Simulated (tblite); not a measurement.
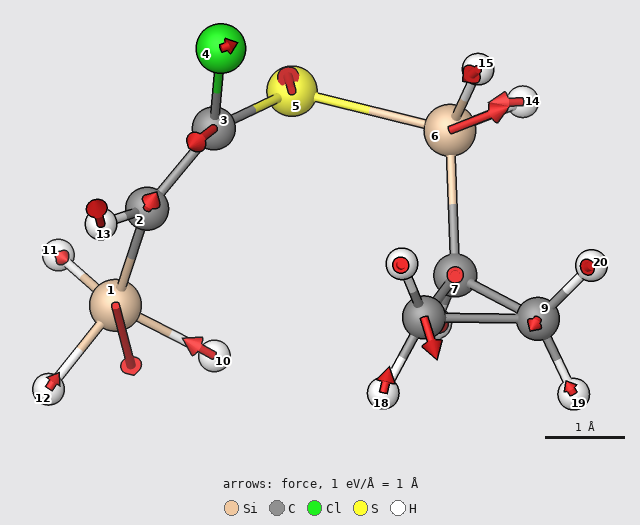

Starting geometry of C5H11ClSSi2 with the computed forces as red arrows. A ball-and-stick model, seen from a free direction.

These are results of GFN2-xTB geometry optimisation, gas phase in tblite 0.8.0, not measurements. 

Q: Is this structure relaxed? If not, where do the atoms go?

A: It isn't relaxed: the largest force vector, on a Si atom, is 1.62 eV/Å. The final displacements have little in common with the starting forces (cosine between the two patterns 0.07). Over 232 geometry steps the energy falls by 5.37 kcal/mol. The largest move after the best rigid fit is that of an H atom, 2.03 Å. Largest moves by element: H 2.03 Å, C 1.41 Å, Cl 1.35 Å, Si 1.04 Å, S 0.69 Å. Near-neighbour distances that change, for instance: Cl–Si 3.766 → 3.126 Å, S–Si 3.519 → 3.282 Å, C–Si 1.838 → 1.880 Å, H–Si 1.498 → 1.463 Å. Bond angles that change, for instance: Si–C–H 110.1° → 120.0°, S–Si–H 108.2° → 100.0°, Si–C–C 130.0° → 122.0°. Among other motions, torsion angles change about C–Si by about 50°, C–S by about 45°.

The GFN2-xTB geometry optimisation behind this (20 atoms in its input) needed 5 s of wall time on one thread of Arm Neoverse N1, with a peak memory of 0.18 GiB. The host was shared with other jobs, which can slow a run.
